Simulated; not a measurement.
# 2H-VSe2 monolayer in a perpendicular field, part 2 of 2

Wanted: the out-of-plane response of the 2H-VSe2 monolayer. A positive field points along +c.

Plane-wave DFT, PBE-D3(BJ), built-in PAW.

So far. Step 2 (Relaxation): The lattice constant a goes from 3.330 to 3.294 Å.

## 3. Atoms held, field 0

A sawtooth potential applies the field, turning back in the middle of the vacuum. With the dipole correction the typed value is the field outside the slab. The induced dipole is small, so the SCF threshold is tight.

The cell differs from the one that the last finished run ended in (c 37.992 → 21.205 Å).

input.yaml

```yaml
crystal:
  lattice:
    - [3.2944212794, 0.0, 0.0]
    - [-1.6472106397, 2.8530525187, 0.0]
    - [0.0, 0.0, 21.2049010001]
  atoms:
    - { symbol: Se, position: [0.3333333333, 0.6666666667, 0.4244301824], spin: -0.05 }
    - { symbol: V, position: [0.0, 0.0, 0.5], spin: 0.88 }
    - { symbol: Se, position: [0.3333333333, 0.6666666667, 0.5755698176], spin: -0.05 }
magnetization:
  spin_polarized: true
kpoints:
  mp_grid: { grid: [18, 18, 1] }
  band_path:
    path: [[0, 0, 0], [0.5, 0, 0], [0.33333333, 0.33333333, 0], [0, 0, 0]]
    npoints: 16
hamiltonian:
  xc: pbe
  dispersion: d3bj
scf:
  occupations: { method: fermi_dirac, width: 0.02585 }
  convergence: { dr2_threshold: 1.0e-10 }
efield:
  axis: 3
  dipole_correction: true
  ramp_position: 0.97
  ramp_width: 0.06
  amplitude: 0
output:
  dos: { projected: true, e_range: [-6, 5] }
  write_potential: true
  write_density: true
  volumetric_format: npy
  elf: true
```

Launch:

```console
$ dft run input.yaml --threads 2 --pin off --max-ram 3072MiB --backend cpu --events-out ev --progress --plain --runs-dir out
```

Numbers of over 12 decimals in the logs are rounded to 6 here.

The log of the run:

```text
[...]
Crystal: 3 atoms, lattice volume = 199.308 Å³
Basis set: ecut = 420 eV, 3983 PW (Γ)
Bands: 28, of which v1, the nominal top of the filled ones, is band 23 counted from 1 (22 counted from 0)
Symmetry: 6 space group operations
k-points: 37 of 324 (time reversal used)
[...]
Starting moments: Σ|m| = 0.98 μB on 3 of 3 sites
[...]
SCF iter   1: F=—  HF=-13852.759126 eV  |F-HF|=—  |Δ(HF+E_count)|=         —  Δρ=1.54e-2 (↑1.54e-2 ↓9.79e-3)  dr2=1.61e0  dr2_m=1.05e-1  M=0.485 μB ∫|m|=0.559 μB  β_m=0.79  ethr=3.10e-3  p=0.000 e·Å  D=5.31e-14 V/Å  ΔV_dip=-0.00 eV  dr2_dipole=4.71e-9  V_vac-E_F(+/−)=6.08/6.08 eV  ⟨swp⟩=9.8  Hψ=10484  notcnv=0
[...]
efield: sawtooth ramp at fractional position 0.9700 (set: `efield.ramp_position`, or a place that a band, a saddle search or an elastic batch's reference lends), width 0.0600; the density the first Hamiltonian is built on has a dipole p = 0.000 e·Å; the dipole correction subtracts the counter field D = 5.31e-14 V/Å, which shifts the + side's vacuum level by -0.00 eV against the − side's; the planar-averaged density in the ramp window peaks in size at 6.3e-6 e/Å³
[...]
SCF iter   2: F=—  HF=-13852.971226 eV  |F-HF|=—  |Δ(HF+E_count)|=   2.12e-1  Δρ=6.57e-3 (↑6.57e-3 ↓5.86e-3)  dr2=3.28e-1  dr2_m=3.64e-3  M=0.531 μB ∫|m|=0.580 μB  β_m=0.40  ethr=3.10e-3  p=0.000 e·Å  D=3.31e-5 V/Å  ΔV_dip=-0.00 eV  dr2_dipole=3.97e-8  V_vac-E_F(+/−)=5.43/5.43 eV  ⟨swp⟩=2.0  Hψ=3334  notcnv=0  defer=74
density mixer auto → msr1: a metal under ldos (density of states about μ 1.12 of a free-electron gas's, 14 screened modes)
SCF iter   3: F=—  HF=-13853.483458 eV  |F-HF|=—  |Δ(HF+E_count)|=   5.12e-1  Δρ=7.30e-3 (↑5.39e-3 ↓7.30e-3)  dr2=4.23e-2  dr2_m=6.28e-2  M=0.773 μB ∫|m|=0.844 μB  β_m=0.70  ethr=7.30e-4  p=0.000 e·Å  D=1.50e-5 V/Å  ΔV_dip=-0.00 eV  dr2_dipole=1.36e-8  V_vac-E_F(+/−)=5.13/5.13 eV  ⟨swp⟩=2.0  Hψ=2874  notcnv=0  defer=74
[...]
SCF iter  13: F=-13853.664991 eV  HF=-13853.664991 eV  |F-HF|=1.82e-11  |Δ(HF+E_count)|=  5.93e-10  Δρ=8.14e-8 (↑7.21e-8 ↓8.14e-8)  dr2=3.01e-11  dr2_m=6.96e-12  M=0.997 μB ∫|m|=1.269 μB  ethr=1.00e-12  p=0.000 e·Å  D=3.15e-7 V/Å  ΔV_dip=-0.00 eV  dr2_dipole=5.19e-12  V_vac-E_F(+/−)=5.40/5.40 eV  ⟨swp⟩=9.9  Hψ=7661  notcnv=0
SCF 1 converged in 13 iterations: F = -13853.664991 eV  dr2 = 3.01e-11
[...]
NSCF: frozen V_eff on 49 k-points
efield: sawtooth ramp at fractional position 0.9700 (kept from the solve that this one continues, or follows in the run), width 0.0600; the density the first Hamiltonian is built on has a dipole p = 0.000 e·Å; the dipole correction subtracts the counter field D = 3.15e-7 V/Å, which shifts the + side's vacuum level by -0.00 eV against the − side's; the planar-averaged density in the ramp window peaks in size at 5.6e-6 e/Å³
SCF converged after 13 iterations
Magnetization: 0.9972 μB (22.9986 up, 22.0014 down)
Absolute magnetization: 1.2640 μB (∫|ρ↑−ρ↓|, with the PAW one-centre terms)
[...]
Per-site moments (μB) at R_I (Å): [(-0.045868, 1.025922), (0.894605, 1.025922), (-0.045868, 1.025922)]
Free energy (F): -13853.664991 eV
[...]
Internal energy: -13853.664673 eV  (E = F + TS)
E sigma→0 (E₀):  -13853.664832 eV
Entropy (-TS):   -0.000319 eV (-0.106 meV/atom)
Fermi energy:    -0.633066 eV
Dipole field:    D = -0.000003 V/Å  (p = -0.000003 e·Å, saw-weighted, corrected)
Work function:   Φ+ = 5.4048 eV   Φ− = 5.4047 eV
Levels:          The Fermi level and band energies are counted from a zero that moves with the ramp; work functions are not
[...]
--- Band table (eV; the first three rows and the last of 74) ---
  k-point 0 ↑: bands = [... 19 lower, -2.2471, -1.3751, -1.3751, -0.7983, 2.1084, 2.1084, 2.1790, 2.1790, ... 1 higher]
  k-point 1 ↑: bands = [... 19 lower, -2.3023, -1.4315, -1.3699, -0.8101, 1.9352, 1.9621, 2.1040, 2.1398, ... 1 higher]
  k-point 2 ↑: bands = [... 19 lower, -2.2377, -1.5856, -1.3996, -0.8557, 1.5106, 1.5804, 1.9003, 2.2212, ... 1 higher]
  k-point 36 ↓: bands = [... 19 lower, -3.6893, -3.6658, -1.9584, 0.2254, 1.2949, 1.8035, 2.1096, 3.0426, ... 1 higher]
```

The job ended after 41 s (2 threads of Arm Neoverse V2, shared host; peak memory 0.73 GiB; 80 s of CPU time).

Numbers from this step:

```yaml
energy_at_zero_smearing: -13853.6648 eV
total_moment: 0.9972 μB
site_moments: -0.04587, 0.8946, -0.04587 μB
dipole_along_the_normal: -3.04e-6 e·Å
gap_along_the_path: 0.1329 eV
ionisation_energy_upper_face: 5.455 eV
electron_affinity_upper_face: 5.322 eV
gap_the_smaller_of_path_and_mesh: 0.1329 eV
```

Running mean over a fixed 2.5 Å (it still follows the layers) of the planar mean; the ramp of the sawtooth is left out. Electron's electrostatic potential energy less the Fermi level against z:

```
z (Å)  electron's electrostatic potential energy less the Fermi level (eV)
    4                                                                 5.40
    6                                                                 5.36
    8                                                                0.977
   10                                                                -6.30
   12                                                                -4.20
   14                                                                 4.01
   16                                                                 5.40
   18                                                                 5.40
```

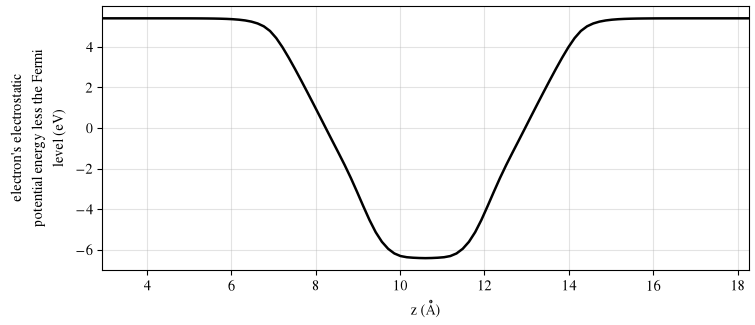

Electron's electrostatic potential energy less the Fermi level, plotted against z.

The density of states has structure finer than the step of the table below, so its rows give means over 0.5 eV, whole bins alone (the curve runs from -6 to 2.08 eV). Peaks (eV: height): total -4.35: 4.36, -3.41: 4.44, -3.22: 5.66, -1.40: 7.34, -1.26: 7.93, 1.25: 8.98, 2.02: 7.07; up -4.35: 2.79, -3.49: 2.82, -3.22: 2.89, -1.40: 6.41, -0.73: 2.26, -0.54: 3.02, 1.25: 8.98; down -4.24: 2.38, -3.22: 2.77, -1.92: 1.79, -1.26: 5.51, -1.07: 3.01, 0.40: 3.03, 2.02: 5.77.

The density of states by energy, zero at the Fermi level of the run, which the smearing sets inside the gap; means over each step; values in states/eV a cell:

```
energy (eV)  total      up   down
       -5.5  0.429   0.280  0.149
       -5.0   1.45   0.842  0.603
       -4.5   2.75    1.42   1.33
       -4.0   1.74   0.790  0.954
       -3.5   2.99    1.50   1.49
       -3.0   1.79   0.906  0.881
       -2.5   2.05    1.13  0.927
       -2.0   2.62    1.31   1.31
       -1.5   3.61    2.26   1.35
       -1.0   3.88    1.51   2.37
       -0.5   2.15    1.71  0.440
        0.0  0.636   0.327  0.309
        0.5   1.48  0.0216   1.46
        1.0   1.68    1.44  0.243
        1.5   1.89    1.89      0
```

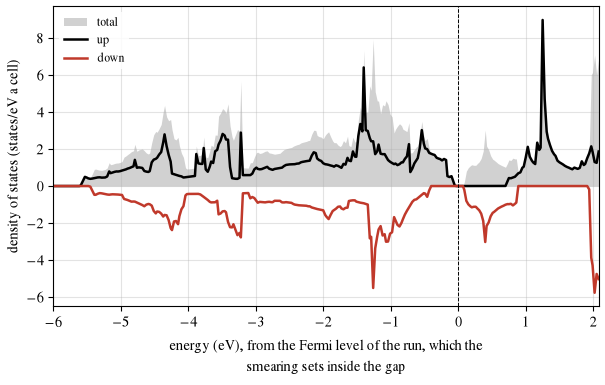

Density of states against energy. Down spins are drawn negative.

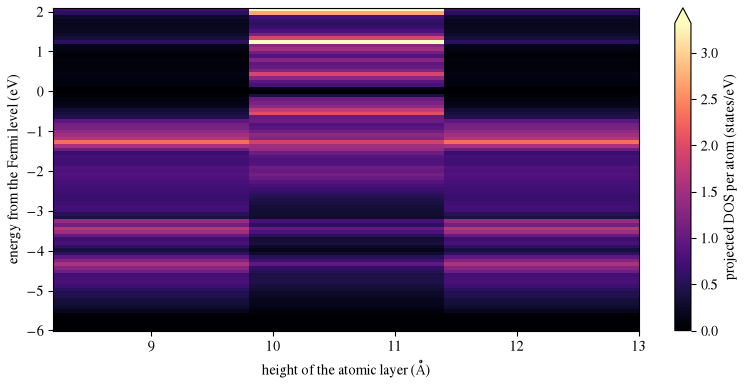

Projected DOS per atom over height of the atomic layer and energy from the Fermi level. Layers: Se V Se from below.

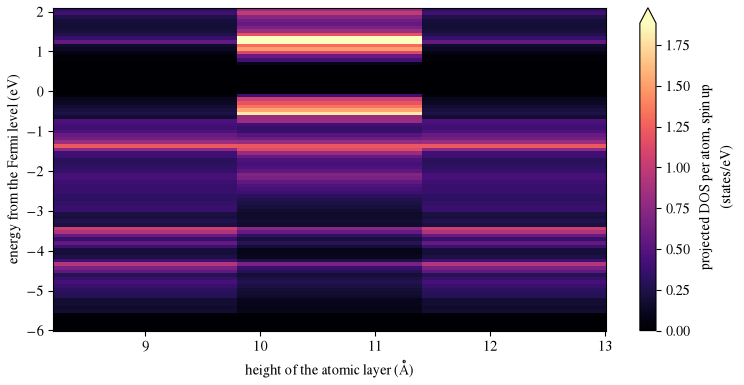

Projected DOS per atom, spin up over height of the atomic layer and energy from the Fermi level. Layers: Se V Se from below.

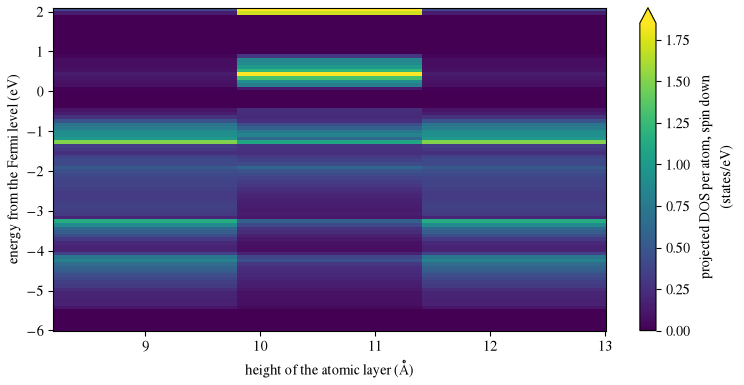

Projected DOS per atom, spin down over height of the atomic layer and energy from the Fermi level. Layers: Se V Se from below.

Deep bands are left out, so band numbers here count from the lowest band kept and differ from the log's. Electronic bands along the path, in eV, zero at the Fermi level of the run, which the smearing sets inside the gap; # counts the bands kept:

```
point  up #5  up #6  up #7  up #8  down #4  down #5  down #6  down #7
    Γ  -0.74  -0.74  -0.17   2.74    -1.14    -0.41    -0.41     0.87
    M  -1.41  -0.76  -0.69   1.00    -1.91    -1.28    -0.63     0.11
    K  -3.06  -1.50  -0.05   0.70    -3.06    -3.03    -1.33     0.86
    Γ  -0.74  -0.74  -0.17   2.74    -1.14    -0.41    -0.41     0.87
```

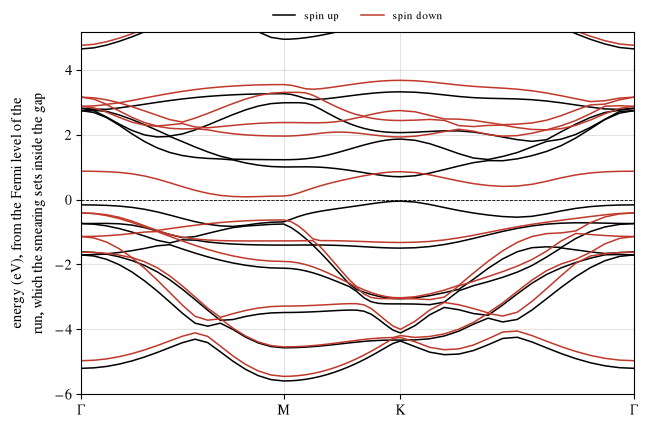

Electronic bands along the path; the two colours are the two spins.

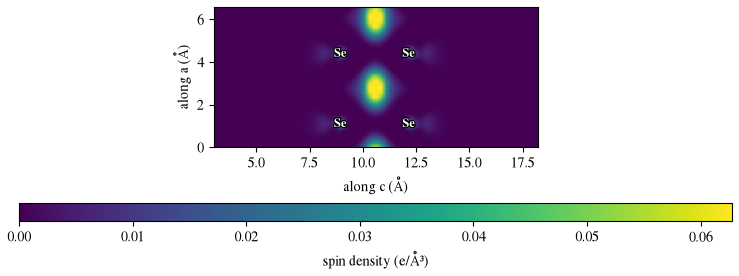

Spin density in the ca plane at fractional y = 0.667, with atoms of Se within 0.2 Å of it. The far vacuum is left out of the map.

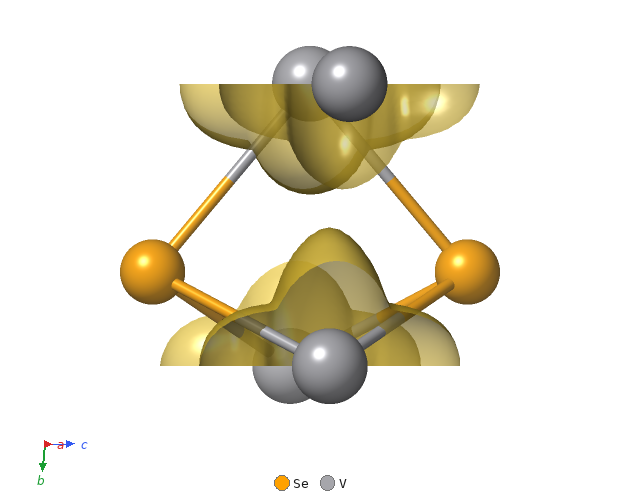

Surface of spin density = 0.038 e/Å³, which holds about 70 % of the integral of its size. Bonds to atoms that aren't drawn are left out.

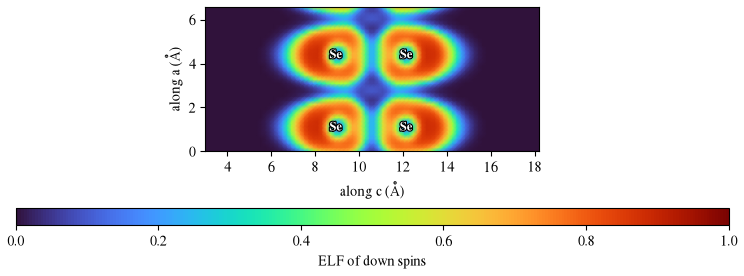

ELF of down spins in the ca plane at fractional y = 0.667, with atoms of Se within 0.2 Å of it. It is the smooth field of the valence electrons, not physical close to the nuclei. The far vacuum is left out of the map.

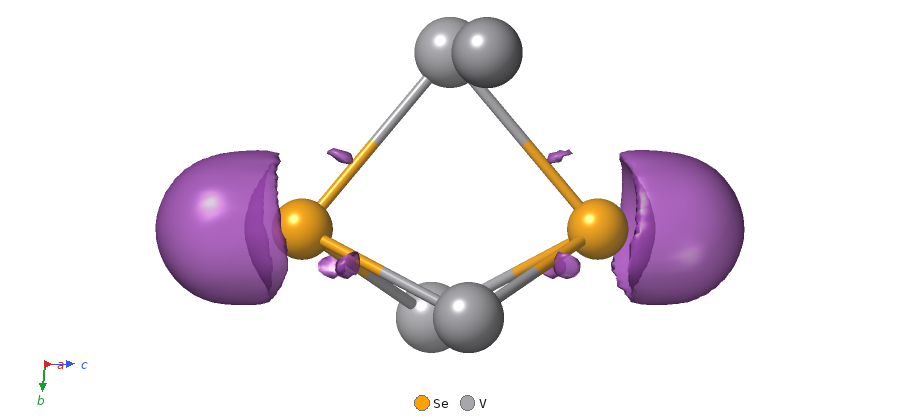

Surface of ELF of down spins = 0.8. Bonds to atoms that aren't drawn are left out.

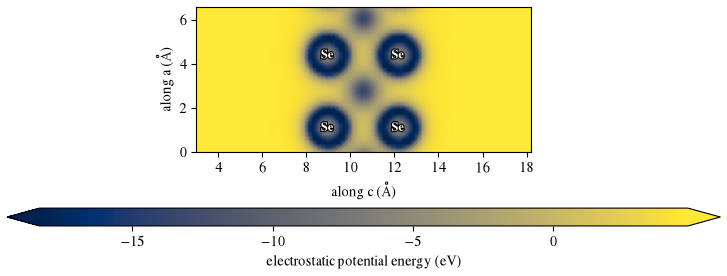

Electrostatic potential energy in the ca plane at fractional y = 0.667, with atoms of Se within 0.2 Å of it. With pseudopotentials it is smooth inside the atoms' cores, unlike the true potential. The far vacuum is left out of the map.

The gap is 0.13 eV, with the valence edge 5.45 eV and the conduction edge 5.32 eV under the upper vacuum level.

## 4. Single point, field 0.1 V/Å

input.yaml: that of step 3 with these lines changed.

```diff
@@ -27,5 +27,4 @@
   ramp_width: 0.06
-  amplitude: 0
+  amplitude: 0.1
 output:
-  dos: { projected: true, e_range: [-6, 5] }
   write_potential: true
@@ -33,2 +32 @@
   volumetric_format: npy
-  elf: true
```

The log of the run:

```text
[...]
Crystal: 3 atoms, lattice volume = 199.308 Å³
Basis set: ecut = 420 eV, 3983 PW (Γ)
Bands: 28, of which v1, the nominal top of the filled ones, is band 23 counted from 1 (22 counted from 0)
Symmetry: 6 space group operations
k-points: 37 of 324 (time reversal used)
[...]
Starting moments: Σ|m| = 0.98 μB on 3 of 3 sites
[...]
k-point 1 ↑: bands = [... 19 lower, -2.3028, -1.4320, -1.3704, -0.8105, 1.9337, 1.9625, 2.1030, 2.1399, ... 1 higher]
  k-point 2 ↑: bands = [... 19 lower, -2.2382, -1.5861, -1.4002, -0.8561, 1.5095, 1.5804, 1.8998, 2.2208, ... 1 higher]
  k-point 36 ↓: bands = [... 19 lower, -3.6898, -3.6662, -1.9588, 0.2250, 1.2944, 1.8030, 2.1091, 3.0421, ... 1 higher]
[key lines of the parts left out:]
SCF converged after 13 iterations
Magnetization: 0.9972 μB (22.9986 up, 22.0014 down)
Free energy (F): -13853.666428 eV
Fermi energy:    -0.633515 eV
Dipole field:    D = 0.026083 V/Å  (p = 0.028729 e·Å, saw-weighted, corrected)
```

It took 41 s on 2 threads; peak memory 0.73 GiB; 81 s of CPU time.

The dipole is 0.0287 e·Å, and the gap 0.133 eV.

## 5. Single point, field -0.1 V/Å

input.yaml: that of step 4 with these lines changed.

```diff
@@ -27,3 +27,3 @@
   ramp_width: 0.06
-  amplitude: 0.1
+  amplitude: -0.1
 output:
```

The log of the run:

```text
[...]
Crystal: 3 atoms, lattice volume = 199.308 Å³
Basis set: ecut = 420 eV, 3983 PW (Γ)
Bands: 28, of which v1, the nominal top of the filled ones, is band 23 counted from 1 (22 counted from 0)
Symmetry: 6 space group operations
k-points: 37 of 324 (time reversal used)
[...]
Starting moments: Σ|m| = 0.98 μB on 3 of 3 sites
[...]
k-point 1 ↑: bands = [... 19 lower, -2.3028, -1.4320, -1.3704, -0.8105, 1.9337, 1.9625, 2.1030, 2.1399, ... 1 higher]
  k-point 2 ↑: bands = [... 19 lower, -2.2382, -1.5861, -1.4002, -0.8561, 1.5095, 1.5804, 1.8998, 2.2208, ... 1 higher]
  k-point 36 ↓: bands = [... 19 lower, -3.6898, -3.6662, -1.9588, 0.2250, 1.2944, 1.8030, 2.1091, 3.0421, ... 1 higher]
[key lines of the parts left out:]
SCF converged after 13 iterations
Magnetization: 0.9972 μB (22.9986 up, 22.0014 down)
Free energy (F): -13853.666428 eV
Fermi energy:    -0.633515 eV
Dipole field:    D = -0.026083 V/Å  (p = -0.028729 e·Å, saw-weighted, corrected)
```

Elapsed: 41 s, on 2 threads; peak memory 0.72 GiB.

The dipole is -0.0287 e·Å, and the gap 0.133 eV.

## 6. Response, atoms held

This step: plane-wave DFT, PBE-D3(BJ), built-in PAW; response to a field along the normal, atoms held.

The dipoles give the slope, and the difference of two potentials shows where the field is screened.

Numbers from this step:

```
equivalent conductor thickness p/(ε₀AE) : 5.531 Å
distance between the outer atoms        : 3.205 Å
```

Table of dipole of the cell by applied field:

```
applied field (V/Å)  dipole of the cell (e·Å)
            -0.1000                   -0.0287
             0.0000                   -3.0e-6
             0.1000                    0.0287
```

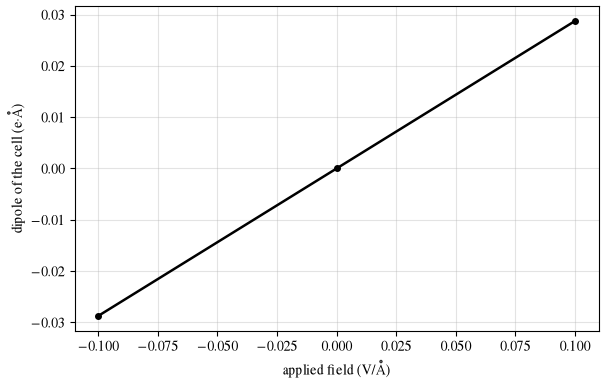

Dipole of the cell, plotted against applied field.

The total moment stays at 0.997 μB for applied field from -0.1 to 0.1 V/Å.

Local field over the applied field, running mean. From the potentials at -0.1 and 0.1 V/Å; running mean over 2.5 Å. Table of local field over applied field by z:

```
z (Å)  local field over applied field
    5                           0.995
    6                           0.960
    7                           0.780
    8                           0.438
    9                           0.127
   10                          0.0370
   11                          0.0292
   12                          0.0918
   13                           0.365
   14                           0.716
   15                           0.941
   16                           0.992
   17                           0.999
```

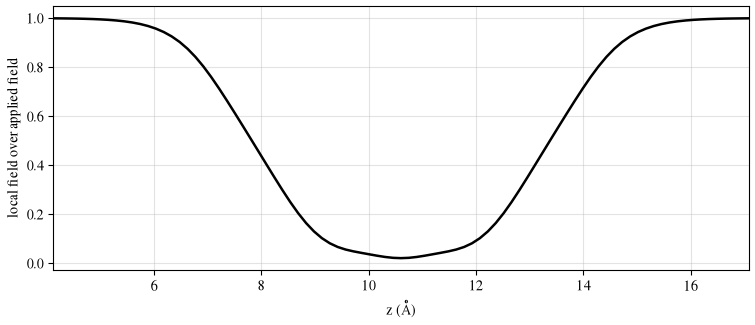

Local field over applied field against z.

Electrons, planar mean, per unit field. Induced electron density against z:

```
z (Å)  induced electron density (e/Å³ per V/Å)
    5                                   2.1e-5
    6                                   1.9e-4
    7                                  0.00129
    8                                  0.00361
    9                                   7.1e-4
   10                                  -9.5e-4
   11                                   9.5e-4
   12                                  -8.0e-4
   13                                 -0.00304
   14                                 -0.00180
   15                                  -2.9e-4
   16                                  -3.4e-5
   17                                  -3.4e-6
```

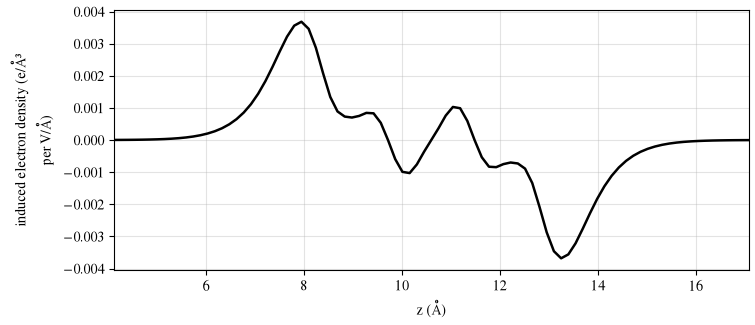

Induced electron density against z.

By hand: between -0.1 and 0.1 V/Å the dipole changes by 0.05746 e·Å, a slope of 0.2873 e·Å²/V. A perfect conductor of thickness t has p = ε₀AEt, so t = 180.95 × 0.2873 / 9.399 = 5.53 Å (e/ε₀ = 180.95 V·Å, A in Å²).

The induced dipole is that of a conductor 5.53 Å thick.

## 7. Results

| Property | Result |
| --- | --- |
| gap without field | 0.133 eV |
| ionisation energy, upper face | 5.45 eV |
| electron affinity, upper face | 5.32 eV |
| equivalent conductor thickness, atoms held | 5.53 Å |

What this shows: The induced dipole equals that of a perfect conductor 5.53 Å thick, while the outer atoms lie 3.20 Å apart; an out-of-plane ε follows only once a thickness t is chosen, by 1 − 1/ε = 5.53 Å / t. The gap stays within 0.01 eV of 0.13 eV over the fields run, up to 0.1 V/Å in size. Semilocal functionals give gaps that are too small, and excitons are not included. The magnetic order is the one reached from the typed start; other orders were not compared. Spin-orbit coupling is left out.

[Logs are printed without paths, hosts, clocks, repeated set-up lines and the standing remarks that a program may print on its own settings, such as how far it seeks lower states.]

[Hosts, paths, dates, database ids (printed as entryN), source tags and the programs' standing remarks are cut or masked in the printed files.]

[Maps of the electrostatic potential energy from the program leave out the sawtooth potential of an applied field or a dipole correction, so their vacuum need not be flat; planar profiles and work functions include it.]
